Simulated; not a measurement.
# AsP (honeycomb bilayer): band gap by G0W0 on PBE

How far does one-shot GW move the PBE gap of AsP (honeycomb bilayer)?

Calculated with an electronic-structure code; PBE, then G0W0 on it, plane waves, PAW.

## 1. Starting point

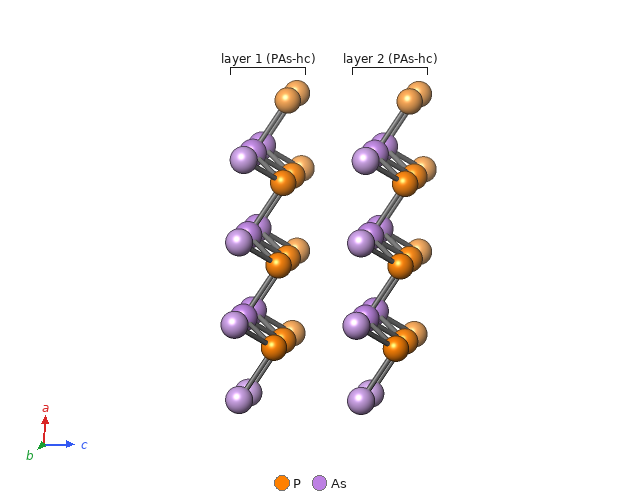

The cell as given, from the side, with the c axis across the page (phosphorus orange, arsenic purple). 3×2×1 cells are drawn. Some periodic images of atoms are drawn too.

The cell holds 4 atoms: 2 P and 2 As. Its edges and angles: a = 3.440 Å, b = 3.440 Å, c = 39.100 Å, α = 90.0°, β = 90.0°, γ = 120.0°. Regions: layer 1 (PAs-hc), 2 atoms (1 P and 1 As); layer 2 (PAs-hc), 2 atoms (1 P and 1 As). Vacuum lies along c.

The start is a generated structure, not a measured one. In the band run's own cell and settings the largest force is 0.11 eV/Å. The Coulomb interaction is cut off across the vacuum.

## 2. Relaxation

The structure is relaxed first.

This step: DFT, PBE-D3(BJ), plane waves, PAW; PAW set soft_1.

Contents of input.yaml:

```yaml
crystal:
  lattice:
    - [3.44, 0.0, 0.0]
    - [-1.72, 2.979127389, 0.0]
    - [0.0, 0.0, 39.1]
  atoms:
    - { symbol: P, position: [0.3333333333, 0.6666666667, 0.4578005116] }
    - { symbol: As, position: [0.6666666667, 0.3333333333, 0.4240409208] }
    - { symbol: P, position: [0.3333333333, 0.6666666667, 0.5759590792] }
    - { symbol: As, position: [0.6666666667, 0.3333333333, 0.5421994884] }
  periodic: [true, true, false]
kpoints:
  mp_grid: { grid: [9, 9, 1] }
hamiltonian:
  xc: pbe
  dispersion: d3bj
  pseudopotentials: { kind: paw, paw: { folder: soft_1 } }
scf:
  occupations: { method: fermi_dirac, width: 0.02 }
relax:
  f_tol: 0.01
  max_steps: 100
  cell: {}
output:
  write_density: true
  write_potential: true
  elf: true
  volumetric_format: npy
```

Run with:

```bash
$ dft run input.yaml --threads 4 --pin off --max-ram 17510MiB --backend cpu --events-out ev --progress --plain --runs-dir out
```

Numbers of over 12 decimals in the logs are rounded to 6 here.

The log of the run:

```text
Engine: dft, aarch64-unknown-linux-gnu
Pseudopotentials: kind: paw
Pseudopotential: P, paw, valence charge 5, recommended cutoff 420 eV (normal), soft_1/P.paw
Pseudopotential: As, paw, valence charge 15, recommended cutoff 420 eV (normal), soft_1/As.paw
Functional definition: PBE
  parameter kappa = 0.804
  parameter beta = 0.066725
  exchange = pbe_x(kappa = kappa, mu = beta*pi^2/3)
  correlation = pbe_c(beta = beta)
Crystal: 4 atoms, lattice volume = 400.705 Å³
Basis set: ecut = 420 eV, 7799 PW (Γ), exchange–correlation on 48×48×540 points (8 copies of the dense FFT grid, shifted against one another)
Bands: 24, of which v1, the nominal top of the filled ones, is band 20 counted from 1 (19 counted from 0)
Symmetry: 6 space group operations
Space group: P3m1 (ITA 156), of the structure as read, at distance tolerance 7.4e-5 Å
k-points: 12 of 81 (time reversal used)
Non-local potential: P, projectors of the file, l = 0: 2, l = 1: 2, l = 2: 1
Non-local potential: As, projectors of the file, l = 0: 2, l = 1: 2, l = 2: 3, l = 3: 1
PAW form: soft (Blöchl's): semilocal exchange-correlation on the pseudo side does not see the compensation charge
PAW one-centre angular grid: P, 110 points (default); XC on 64 Gauss nodes
PAW one-centre angular grid: As, 590 points (default); XC on 64 Gauss nodes
Initial density: superposition of atomic densities (neutral atoms: chi_scale 0, normalization atom)
Initial wavefunctions: pseudopotential atomic-orbital guess
Functional: x = pbe(κ = 0.804, μ = 0.219515), c = pbe(β = 0.066725)
SCF iter   1: F=—  HF=-11224.663270 eV  |F-HF|=—  |Δ(HF+E_count)|=         —  Δρ=1.56e-2  dr2=1.24e0  ethr=3.10e-3  ⟨swp⟩=13.8  Hψ=2076  notcnv=0
preconditioner: auto → Resta (q_TF=auto, 1.858 Å⁻¹)  ε∞=1.9  [insulator: Δε(μ)=1.151 eV  Ē_g=8.582 eV  σ=0.020 eV  W_gap=1.00  n_scr=22 (ndim 8)  ℏωp=8.3 eV  f_vac=0.738  D(μ)=0.00/eV (n_scr^D=0)  ε∞_Penn≈1.9  vacuum switching on, ρ_ref=5.3e-3 e/Å³]
SCF iter   2: F=—  HF=-11224.642872 eV  |F-HF|=—  |Δ(HF+E_count)|=   2.04e-2  Δρ=9.11e-3  dr2=1.65e0  ethr=3.10e-3  ⟨swp⟩=3.9  Hψ=554  notcnv=0
SCF iter   3: F=—  HF=-11224.533168 eV  |F-HF|=—  |Δ(HF+E_count)|=   1.10e-1  Δρ=6.49e-3  dr2=5.12e-1  ethr=3.10e-3  ⟨swp⟩=3.5  Hψ=543  notcnv=0
SCF iter   4: F=—  HF=-11224.482450 eV  |F-HF|=—  |Δ(HF+E_count)|=   5.07e-2  Δρ=3.07e-3  dr2=1.15e-1  ethr=1.28e-3  ⟨swp⟩=2.3  Hψ=517  notcnv=0
SCF iter   5: F=—  HF=-11224.470822 eV  |F-HF|=—  |Δ(HF+E_count)|=   1.16e-2  Δρ=8.70e-4  dr2=1.39e-2  ethr=2.87e-4  ⟨swp⟩=3.2  Hψ=490  notcnv=0
SCF iter   6: F=—  HF=-11224.469557 eV  |F-HF|=—  |Δ(HF+E_count)|=   1.27e-3  Δρ=2.35e-4  dr2=2.34e-4  ethr=3.49e-5  ⟨swp⟩=3.1  Hψ=436  notcnv=0
SCF iter   7: F=—  HF=-11224.469742 eV  |F-HF|=—  |Δ(HF+E_count)|=   1.86e-4  Δρ=9.72e-5  dr2=3.96e-5  ethr=5.84e-7  ⟨swp⟩=3.5  Hψ=689  notcnv=0
SCF iter   8: F=—  HF=-11224.469728 eV  |F-HF|=—  |Δ(HF+E_count)|=   1.45e-5  Δρ=1.73e-5  dr2=2.55e-6  ethr=9.89e-8  ⟨swp⟩=3.8  Hψ=592  notcnv=0
SCF iter   9: F=—  HF=-11224.469727 eV  |F-HF|=—  |Δ(HF+E_count)|=   8.43e-7  Δρ=6.32e-6  dr2=3.68e-7  ethr=6.38e-9  ⟨swp⟩=2.5  Hψ=569  notcnv=0
SCF iter  10: F=-11224.469727 eV  HF=-11224.469727 eV  |F-HF|=2.53e-8  |Δ(HF+E_count)|=   1.36e-8  Δρ=2.08e-6  dr2=2.07e-8  ethr=2.50e-10  ⟨swp⟩=14.4  Hψ=2627  notcnv=0
SCF 1 converged in 10 iterations: F = -11224.469727 eV  dr2 = 2.07e-8
  greatest PAW one-centre occupation: 0.999 electrons in one spin orbital (limit 2), on the As atom at site 3 (counted from 0), in its partial waves of l = 2
relax step   1: F+E_penalty+E_count = -11224.46972697 eV  Δ(F+E_penalty+E_count) = +0.000e0 eV  max|allowed force component| = 5.317e-2 eV/Å  Δτ_max = 0.0000 Å  P = -0.648 N/m  Ω = 400.705 Å³  fix = [c, alpha, beta]  reactions: c +0.000 N/m  (10 SCF iters, dr2 threshold 1.00e-7 eV, accepted)
[...]
relax step   2: F+E_penalty+E_count = -11224.47718007 eV  Δ(F+E_penalty+E_count) = -7.453e-3 eV  max|allowed force component| = 1.684e-1 eV/Å  Δτ_max = 0.1908 Å  P = +0.225 N/m  Ω = 396.650 Å³  energy of the carried Pulay correction = +9.177e-5 eV  fix = [c, alpha, beta]  reactions: c +0.000 N/m  (8 SCF iters, dr2 threshold 4.00e-7 eV, accepted)
[...]
relax step   3: F+E_penalty+E_count = -11224.48117337 eV  Δ(F+E_penalty+E_count) = -3.993e-3 eV  max|allowed force component| = 2.404e-2 eV/Å  Δτ_max = 0.0838 Å  P = -0.065 N/m  Ω = 398.343 Å³  energy of the carried Pulay correction = +5.335e-5 eV  fix = [c, alpha, beta]  reactions: c -0.000 N/m  (7 SCF iters, dr2 threshold 4.00e-7 eV, accepted)
[...]
relax step   4: F+E_penalty+E_count = -11224.48159882 eV  Δ(F+E_penalty+E_count) = -4.254e-4 eV  max|allowed force component| = 4.034e-3 eV/Å  Δτ_max = 0.0202 Å  P = -0.013 N/m  Ω = 398.186 Å³  energy of the carried Pulay correction = +5.689e-5 eV  fix = [c, alpha, beta]  reactions: c -0.000 N/m  (7 SCF iters, dr2 threshold 3.61e-8 eV, accepted)
[...]
relax step   5: F+E_penalty+E_count = -11224.48154336 eV  Δ(F+E_penalty+E_count) = +5.546e-5 eV  max|allowed force component| = 4.021e-3 eV/Å  Δτ_max = 0.0000 Å  P = -0.014 N/m  Ω = 398.186 Å³  fix = [c, alpha, beta]  reactions: c -0.000 N/m  stress off target by 1.42e-2 N/m on what of the cell is left free  SCF on the basis re-selected at this cell (its energy is not comparable with the rows above)  (8 SCF iters)
basis re-selected at this cell: Δ(F+E_penalty+E_count) = +5.546e-5 eV, ΔP = -0.001 N/m vs the last step (what re-selecting the basis moved, of the pressure what is left beyond the Pulay correction that the steps carried, after the strain that the cell walked since its last selection, with what the two solves' SCF thresholds leave and, on support functions, any second-order correction that the steps lacked; it is no m [...]
WARN: The output density's exchange-correlation potential varies sharply where the density is thin. Do not read a vacuum level from v_tot or v_xc, or from such a field of the output density. On a cell that repeats whose density bears no net charge and no dipole along the vacuum's axis use v_es (v_loc + v_h of the components); under efield.dipole_correction with no amplitude use v_es + v_field, which holds any externa [...]
SCF converged after 8 iterations
Free energy (F): -11224.481543 eV
Harris-Foulkes:  -11224.481543 eV  (|F-HF|=1.75e-10)
Internal energy: -11224.481543 eV  (E = F + TS)
E sigma→0 (E₀):  -11224.481543 eV
Fermi energy:    -4.719748 eV
--- Per-component energies (eV) ---
  E_band       = -1035.498138
  E_kinetic    = 327.583647
  E_local      = -105998.324046  (includes V_loc(G=0)·N_el)
  E_nonlocal   = -719.865174
  E_hartree    = 52930.993741
  E_xc         = -284.304218
  E_vxc        = -266.344275  (∫ρ·V_xc dr)
  E_paw        = -5143.480229  (= ΣΔE_a)
  E_vpaw       = -240.535915  (= ΣTr[D̂ρ^β])
  E_aug_tail   = -0.000011  (compensation charges beyond the density's cutoff)
  E_ewald      = 47664.021454
  E_disp       = -1.106708  (pairwise vdW)
  E_smearing   = -0.000000  (= −TS)
  E_closure    = -0.000000  (closes the sum)
  Σ components = -11224.481543   (vs F -11224.481543, Δ=0.00e0)
--- Forces (eV/Å), atoms counted from 1 ---
  atom   1  P      0.00000000    -0.00000000     0.00378654
  atom   2  As     0.00000000     0.00000000    -0.00105086
  atom   3  P      0.00000000    -0.00000000     0.00128542
  atom   4  As     0.00000000     0.00000000    -0.00402110
  max |Σ_I F_I| component: 5.51e-9 eV/Å
--- 2D stress c σ (N/m, compression-positive) ---
       -0.014193      -0.000000      -0.000000
       -0.000000      -0.014193      -0.000000
       -0.000000      -0.000000      -0.000000
  P = ½ c Tr σ = -0.0142 N/m
--- Band table (eV; the first three rows and the last of 12) ---
  k-point 0: bands = [... 16 lower, -5.9579, -5.5681, -5.5681, -5.2092, -3.0801, -2.4727, -2.1850, -2.1850]
  k-point 1: bands = [... 16 lower, -6.7359, -6.3387, -5.9472, -5.1114, -2.8960, -2.4415, -1.7778, -1.6651]
  k-point 2: bands = [... 16 lower, -7.0456, -6.6519, -6.5631, -5.3513, -3.7860, -3.1874, -1.2446, -1.1373]
  k-point 11: bands = [... 16 lower, -8.1760, -8.1538, -7.3177, -7.2234, -4.2961, -3.1791, -1.4782, -1.3191]
--- Relaxed structure (4 steps of the walk, 4 accepted, 1 SCFs on fresh bases) ---
  F+E_penalty+E_count = -11224.48154336 eV   max|allowed force component| = 4.021e-3 eV/Å   (the final SCF, on the basis selected at the relaxed cell)
  cell:  # Å, volume = 398.1862 Å³
    - [3.429173, 0, 0]
    - [-1.714587, 2.969751, 0]
    - [0, 0, 39.1]
  atoms:
    - { symbol: P, position: [0.333333, 0.666667, 0.461057] }
    - { symbol: As, position: [0.666667, 0.333333, 0.427232] }
    - { symbol: P, position: [0.333333, 0.666667, 0.572764] }
    - { symbol: As, position: [0.666667, 0.333333, 0.538947] }
```

The job ended after 16 s (4 threads of Arm Neoverse V1, shared host; peak memory 0.66 GiB).

Step by step:

| step | energy less that of the first step (eV) | largest force component (eV/Å) | volume (Å³) |
| --- | --- | --- | --- |
| 1 | 0.0000 | 0.0532 | 400.70 |
| 2 | -0.0075 | 0.1684 | 396.65 |
| 3 | -0.0114 | 0.0240 | 398.34 |
| 4 | -0.0119 | 0.0040 | 398.19 |
| 5* | -0.0118 | 0.0040 | 398.19 |

Relaxation steps marked * repeat the geometry before them on a plane-wave basis chosen anew for their cell, so energy and pressure can jump there.

Forces are held to the 6 operations that the run works with; a distortion that breaks them can't arise in this run.

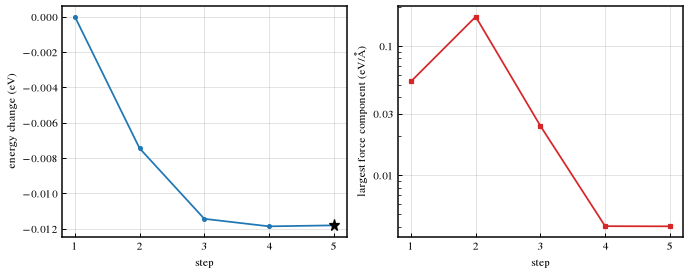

Energy and largest force along the relaxation. Stars mark steps on a basis chosen anew.

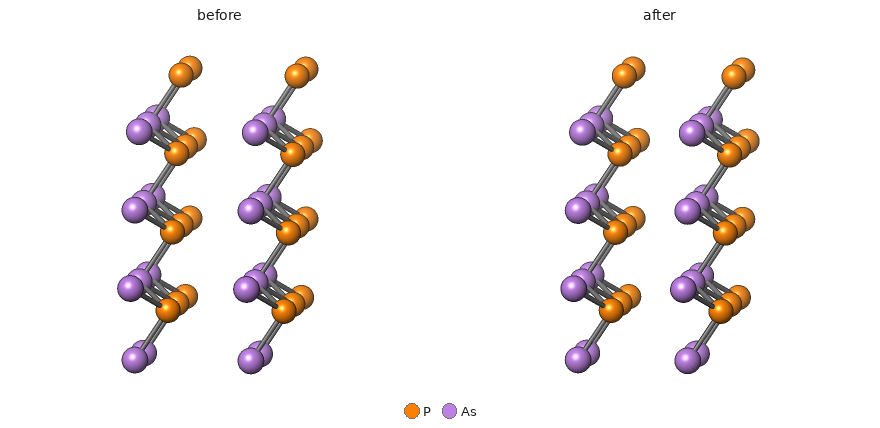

The structure before and after the relaxation, drawn at the same scale.

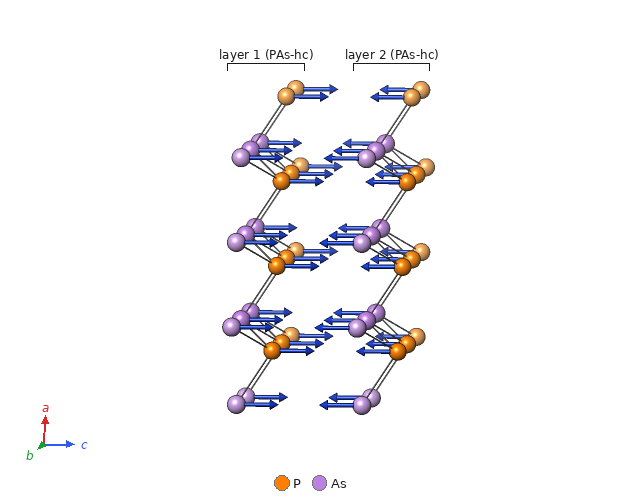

Displacements in the relaxation, exaggerated, measured against the changing cell; the longest in the cell stands for 0.13 Å. 3×2×1 cells are drawn. Some periodic images of atoms are drawn too.

| cell as run | before | after | change |
| --- | --- | --- | --- |
| a (Å) | 3.440 | 3.429 | -0.3 % |
| b (Å) | 3.440 | 3.429 | -0.3 % |

The atoms that moved most (Å, along periodic axes as changes of fractional coordinates times the final cell, across vacuum about the mean position):

| atom | dx | dy | dz | length |
| --- | --- | --- | --- | --- |
| P1 | 0.000 | 0.000 | 0.127 | 0.127 |
| As4 | 0.000 | 0.000 | -0.127 | 0.127 |
| P3 | 0.000 | 0.000 | -0.125 | 0.125 |
| As2 | 0.000 | 0.000 | 0.125 | 0.125 |

The relaxed structure:

```cif
data_structure
_symmetry_space_group_name_H-M 'P 1'
_symmetry_Int_Tables_number 1
_cell_length_a 3.4292
_cell_length_b 3.4292
_cell_length_c 39.1000
_cell_angle_alpha 90.000
_cell_angle_beta 90.000
_cell_angle_gamma 120.000
_cell_volume 398.19
loop_
_atom_site_label
_atom_site_type_symbol
_atom_site_fract_x
_atom_site_fract_y
_atom_site_fract_z
_atom_site_occupancy
P1 P 0.33333 0.66667 0.46106 1
As2 As 0.66667 0.33333 0.42723 1
P3 P 0.33333 0.66667 0.57276 1
As4 As 0.66667 0.33333 0.53895 1
```

The program's warnings for this run: xc potential rough in thin density.

## 3. Bands along the symmetry lines

Levels along a band path and on the mesh show where this functional puts the band edges.

This step: DFT, PBE, plane waves, PAW; PAW set soft_1.

The cell differs from the one that the last finished run ended in (c 39.100 → 34.600 Å).

Contents of input.yaml:

```yaml
crystal:
  lattice:
    - [3.4291732804, 0.0, 0.0]
    - [-1.7145866402, 2.9697511748, 0.0]
    - [0.0, 0.0, 34.6]
  atoms:
    - { symbol: P, position: [0.3333333333, 0.6666666667, 0.4559943005] }
    - { symbol: As, position: [0.6666666667, 0.3333333333, 0.4177698964] }
    - { symbol: P, position: [0.3333333333, 0.6666666667, 0.5822301036] }
    - { symbol: As, position: [0.6666666667, 0.3333333333, 0.5440144437] }
  periodic: [true, true, false]
kpoints:
  mp_grid: { grid: [6, 6, 1] }
  band_path:
    path:
      - [0, 0, 0]
      - [0.5, 0, 0]
      - [0.3333333333333, 0.3333333333333, 0]
      - [0, 0, 0]
    npoints: 10
hamiltonian:
  xc: pbe
  pseudopotentials: { kind: paw, paw: { folder: soft_1 } }
scf:
  occupations: { method: fermi_dirac, width: 0.02 }
  n_extra_bands: 5
output:
  eigenvalues: true
  forces: true
  stress: true
  write_density: true
  write_potential: true
  elf: true
  volumetric_format: npy
```

The log of the run:

```text
[...]
Crystal: 4 atoms, lattice volume = 352.359 Å³
Basis set: ecut = 420 eV, 6859 PW (Γ), exchange–correlation on 48×48×480 points (8 copies of the dense FFT grid, shifted against one another)
Bands: 25, of which v1, the nominal top of the filled ones, is band 20 counted from 1 (19 counted from 0)
Symmetry: 6 space group operations
[...]
k-points: 7 of 36 (time reversal used)
[...]
SCF iter   1: F=—  HF=-11223.527150 eV  |F-HF|=—  |Δ(HF+E_count)|=         —  Δρ=1.66e-2  dr2=1.27e0  ethr=3.10e-3  ⟨swp⟩=15.4  Hψ=1361  notcnv=0
[...]
SCF iter  10: F=-11223.330571 eV  HF=-11223.330571 eV  |F-HF|=4.47e-8  |Δ(HF+E_count)|=   3.73e-8  Δρ=2.70e-6  dr2=2.44e-8  ethr=2.50e-10  ⟨swp⟩=21.4  Hψ=1764  notcnv=0
SCF 1 converged in 10 iterations: F = -11223.330571 eV  dr2 = 2.44e-8
[...]
NSCF: frozen V_eff on 31 k-points
WARN: The input density's exchange-correlation potential varies sharply where the density is thin. Do not read a vacuum level from v_tot or v_xc, or from such a field of the output density. On a cell that repeats whose density bears no net charge and no dipole along the vacuum's axis use v_es (v_loc + v_h of the components); under efield.dipole_correction with no amplitude use v_es + v_field, which holds any external [...]
SCF converged after 10 iterations
Free energy (F): -11223.330571 eV
[...]
Internal energy: -11223.330571 eV  (E = F + TS)
E sigma→0 (E₀):  -11223.330571 eV
Fermi energy:    -4.736278 eV
[...]
--- Forces (eV/Å), atoms counted from 1 ---
  atom   1  P      0.00000000    -0.00000000    -0.09196241
  atom   2  As    -0.00000000     0.00000000    -0.06617340
  atom   3  P      0.00000000    -0.00000000     0.05161684
  atom   4  As     0.00000000     0.00000000     0.10654147
  max |Σ_I F_I| component: 2.25e-5 eV/Å
--- 2D stress c σ (N/m, compression-positive) ---
        2.023956      -0.000000       0.000000
       -0.000000       2.023956       0.000000
        0.000000       0.000000       0.000000
  P = ½ c Tr σ = 2.0240 N/m
--- Band table (eV; the first three rows and the last of 7) ---
  k-point 0: bands = [... 16 lower, -5.9509, -5.5577, -5.5577, -5.2030, -3.0744, -2.4644, -2.1796, -2.1796, ... 1 higher]
  k-point 1: bands = [... 16 lower, -6.7026, -6.6820, -6.2858, -5.1498, -3.3344, -2.8364, -1.4580 (-1.4580°), -1.1370, ... 1 higher]
  k-point 2: bands = [... 16 lower, -7.6301, -7.2318, -6.5651, -6.1755, -4.3216, -3.4180, -2.0141, -1.1522, ... 1 higher]
  k-point 6: bands = [... 16 lower, -8.1702, -8.1481, -7.3106, -7.2154, -4.2907, -3.1720, -1.4735, -1.3136, ... 1 higher]
  ° read free of the cell's end (the report's vacuum.weakly_bound_levels)
```

Run time: 4.7 s. Hardware: 4 threads; peak memory 0.6 GiB; 18 s of CPU time.

Numbers from this step:

```
filled bands                    : 20
gap                             : 0.7659 eV
valence top at                  : k = (0.067, 0.067, 0.000)
conduction bottom at            : k = (0.350, 0.000, 0.000)
least direct gap                : 1.542 eV
cell height                     : 34.6 Å
thickness between outer atoms   : 5.690 Å
ionisation potential (top face) : 5.532 eV
electron affinity (top face)    : 4.766 eV
```

Over mesh and path the gap is 0.766 eV, from k = (0.067, 0.067, 0.000) to k = (0.350, 0.000, 0.000). The least direct gap found is 1.542 eV, at k = (0.250, 0.000, 0.000). On the 6×6×1 mesh alone the same run gives 0.828 eV, so that mesh misses an edge of PBE: 0.828 − 0.766 = +0.062 eV. The program's warnings for this run: xc potential rough in thin density.

The electronic bands at the labelled points (eV, zero at the top of the highest nominally filled band):

| point | band 17 | band 18 | band 19 | band 20 | band 21 | band 22 | band 23 | band 24 |
| --- | --- | --- | --- | --- | --- | --- | --- | --- |
| Γ | -0.85 | -0.46 | -0.46 | -0.10 | 2.02 | 2.63 | 2.92 | 2.92 |
| M | -2.89 | -2.62 | -2.49 | -1.81 | 1.11 | 1.47 | 2.35 | 3.47 |
| K | -3.07 | -3.05 | -2.21 | -2.12 | 0.81 | 1.93 | 3.63 | 3.79 |
| Γ | -0.85 | -0.46 | -0.46 | -0.10 | 2.02 | 2.63 | 2.92 | 2.92 |

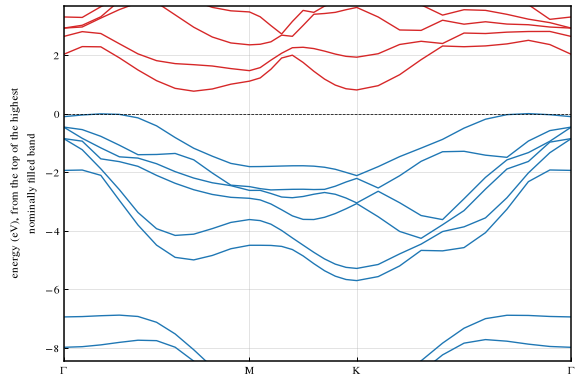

Electronic bands along the path; lines of filled and empty bands in two colours.

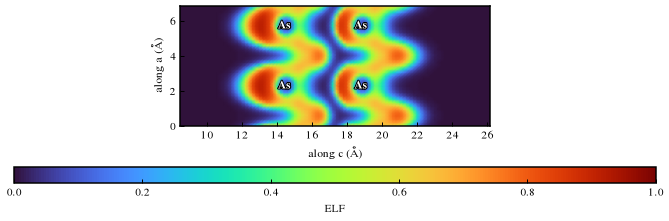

ELF in the ca plane at fractional y = 0.333, with atoms of As within 0.2 Å of it. It is the smooth field of the valence electrons, not physical close to the nuclei. The far vacuum is left out of the map.

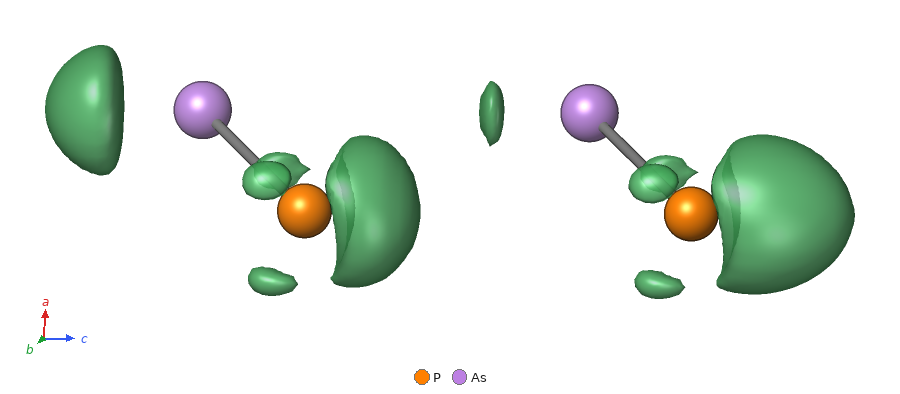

Surface of ELF = 0.85.

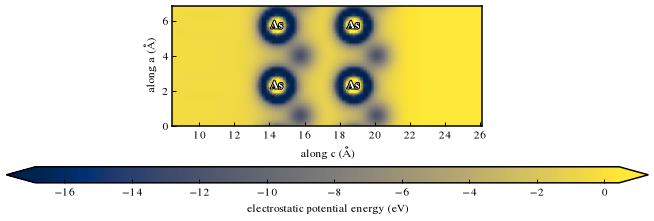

Electrostatic potential energy in the ca plane at fractional y = 0.333, with atoms of As within 0.2 Å of it. With pseudopotentials it is smooth inside the atoms' cores, unlike the true potential. The far vacuum is left out of the map.

(Part 1 of 2 ends here.)

[Paths, hosts, dates, memory and timing lines, banners, echoed tables and standing remarks are left out of the program output.]

[Logs are printed without paths, hosts, clocks, repeated set-up lines and the standing remarks that a program may print on its own settings, such as how far it seeks lower states.]

[Runs of the session that timed out or met a known fault of the program may be left out.]

[Cells called generated may have been cut or substituted from an entry of the Crystallography Open Database or the Materials Project.]

[Hosts, paths, dates, database ids (printed as entryN), source tags and the programs' standing remarks are cut or masked in the printed files.]
